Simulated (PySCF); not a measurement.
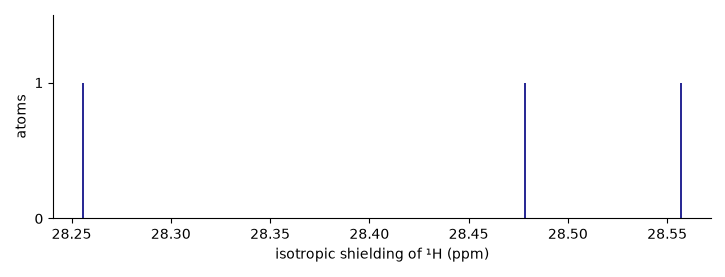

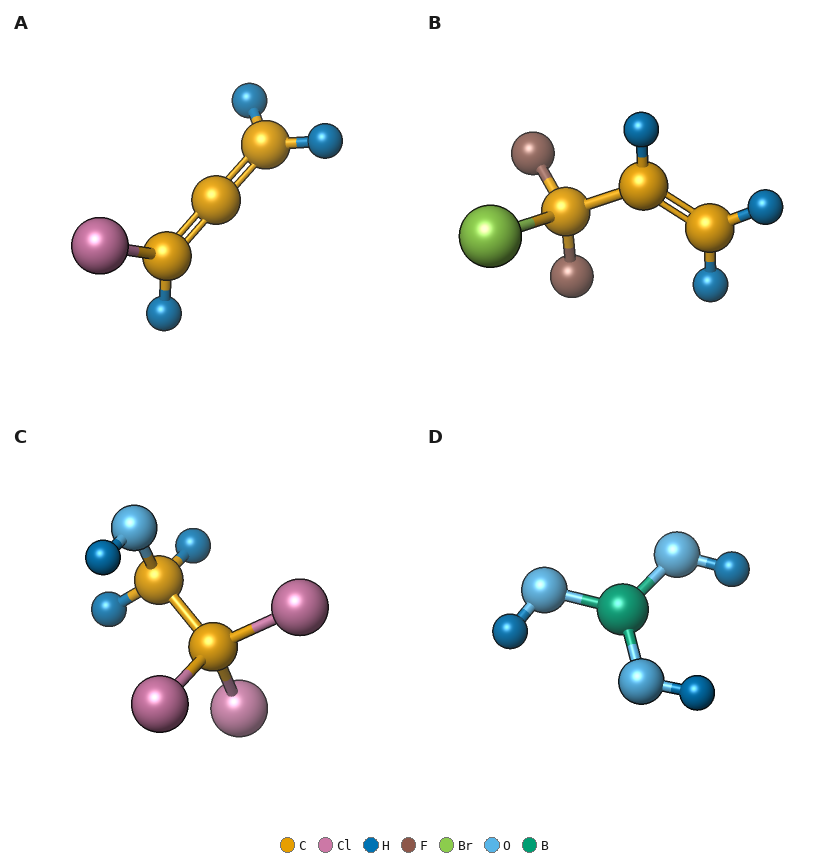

The sticks are computed shieldings of one of the molecules, for one fixed geometry (PBE0-D3(BJ)/def2-TZVP) without averaging over rotations. Low shielding means a high chemical shift. Method: GIAO WP04/pcSseg-2 NMR shielding, non-relativistic, IEF-PCM chloroform (PySCF 2.14.0).

Match the spectrum to a structure.

D, `OB(O)O`. Its 3 H atoms give lines at 28.26, 28.48, 28.56 ppm.

Cost: 4 timed runs behind this (WP04/pcSseg-2 NMR shielding; inputs of 7 to 9 atoms) took 17 to 67 s of wall time each, on one thread of Arm Neoverse N1. The hosts were shared, so the times are rough.
